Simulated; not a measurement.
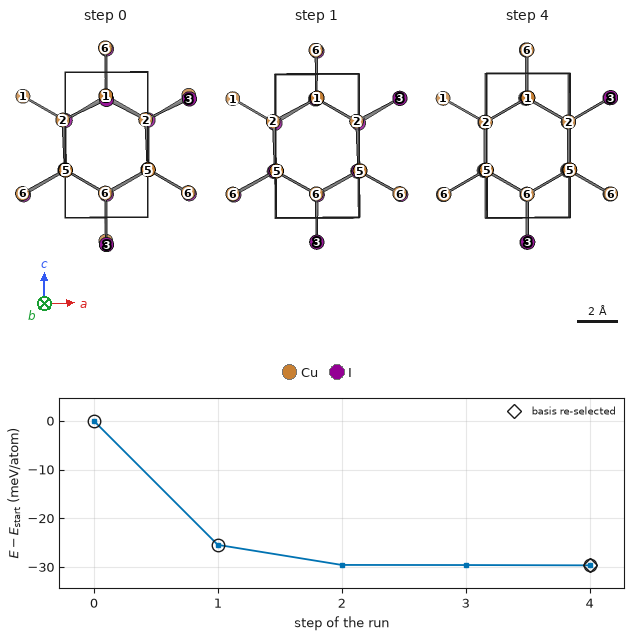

Frames of a relaxation of crystalline CuI (built on the wurtzite type), marked on the history of the run. Style: ball-and-stick. Shown: the cell of the calculation, reduced to other axes, along the b axis. Lengths and directions refer to the drawn axes.

Case: shaken.

Level of theory: DFT, PBEsol, plane waves, PAW. (plane-wave cutoff 420 eV; k-point mesh 6 × 6 × 4; occupations fermi dirac; smearing width 0.05 eV; no spin polarisation; cell and atoms relaxed; force threshold 0.01 eV/Å; at most 120 steps)

**Describe the path.**

Over 3 accepted moves (4 points after the start) the energy falls by 29.6 meV per atom. The largest force component goes from 1.1 to 0.0048 eV/Å. Pressure: 1.19 GPa at the start and 0.00 GPa at the end. The SCF was repeated once at an unchanged geometry on a basis and grid sized afresh for the cell, which shifted the energy by 0.1 meV per atom at most. The atom that moves furthest relative to the cell is an I atom (0.13 Å along [−1 1 3]). Largest moves by element: I 0.13 Å, Cu 0.11 Å. Cell: a 4.166 → 4.188 Å (+0.5 %), b 6.824 → 6.898 Å (+1.1 %), c 7.300 → 7.251 Å (−0.7 %), α 89.7° → 90.0°, β 89.7° → 90.0°, γ 88.7° → 90.0°. Volume +1.0 %. Near-neighbour distances that change, for instance: Cu–I 2.784 → 2.571 Å, Cu–I 2.405 → 2.572 Å, Cu–I 2.446 → 2.570 Å, Cu–I 2.465 → 2.573 Å. Among the angles between lasting bonds that change: I–Cu–I 116.0° → 110.0°, Cu–I–Cu 115.6° → 109.9°, Cu–I–Cu 103.7° → 109.0°. The space group (tolerance 0.01 Å) goes from P1 (No. 1) to P6_3mc (No. 186). From step 0 to 1: I atoms move most (0.13 Å), volume +0.4 %, energy −25.4 meV per atom. From step 1 to 4: a Cu atom moves most (0.11 Å), volume +0.5 %, energy −4.2 meV per atom.

```
step  E − E(0), meV/atom  largest force component, eV/Å  pressure, GPa  volume, Å³/atom                      note
   0                0.00                         1.0609           1.19           25.933                          
   1              -25.44                         0.3116           0.35           26.043                          
   2              -29.56                         0.0083          -0.01           26.191                          
   3              -29.58                         0.0048           0.00           26.183                          
   4              -29.65                         0.0048           0.00           26.183  same geometry, new basis
```

Timing: the PBEsol relaxation behind this (8 atoms in its input) took 9.2 min of wall time on 2 threads of Intel Xeon at 2.5 GHz (Skylake/Cascade Lake), with a peak memory of 1.2 GiB. Command: `dft run input.yaml --threads 2 --pin off --max-ram 2211MiB --backend cpu --events-out ev --progress --plain --runs-dir out`. The host was shared, so the time is rough. The program was a development build.
